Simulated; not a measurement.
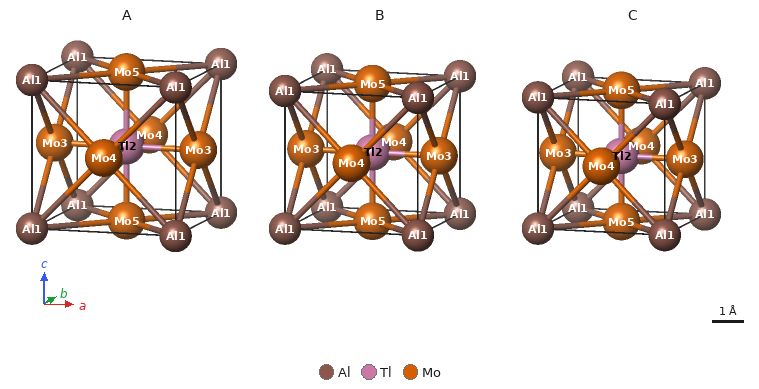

3 geometries from one relaxation of crystalline AlTlMo$_{3}$ (built on the cubic perovskite type) (coarse preliminary run), in shuffled order. A ball-and-stick model of the cell of the calculation, seen slightly off an axis.

Case: cubic perovskite type (Pm-3m, No. 221).

Computed with DFT PBE, scalar-relativistic, plane waves, PAW. Settings: plane-wave cutoff 420 eV; k-point mesh 4 × 4 × 4; occupations gaussian; smearing width 0.1 eV; no spin polarisation; cell and atoms relaxed; force threshold 0.04 eV/Å; at most 70 steps.

Question: Put them in the order of the run, from the start to the converged end.

Answer: C, B, A. They are steps 0, 1, 7, at +7.083 eV per cell of the calculation, +2.395 eV per cell of the calculation relative to the last. No atom moves by more than 0.005 Å relative to the cell. The volume changes by +45.3 %, with a = b = c 4.374 → 4.954 Å (+13.3 %). Among the contacts that change: Al1–Mo3 3.093 → 3.503 Å, Tl2–Mo3 2.187 → 2.477 Å. The space group stays Pm-3m (No. 221). The energy falls by 7.083 eV per cell of the calculation in 5 accepted moves (7 points after the start). All forces vanish by symmetry, so only the cell relaxes. The pressure goes from 84.23 to 0.05 GPa. The SCF was repeated twice at an unchanged geometry on a basis and grid sized afresh for the cell, which shifted the energy by 61.0 meV per cell of the calculation at most. The run took 19 s on 1 thread of Intel(R) Xeon(R) Platinum 8375C CPU @ 2.90GHz (Ice Lake), on a shared host, peak memory 0.44 GiB.
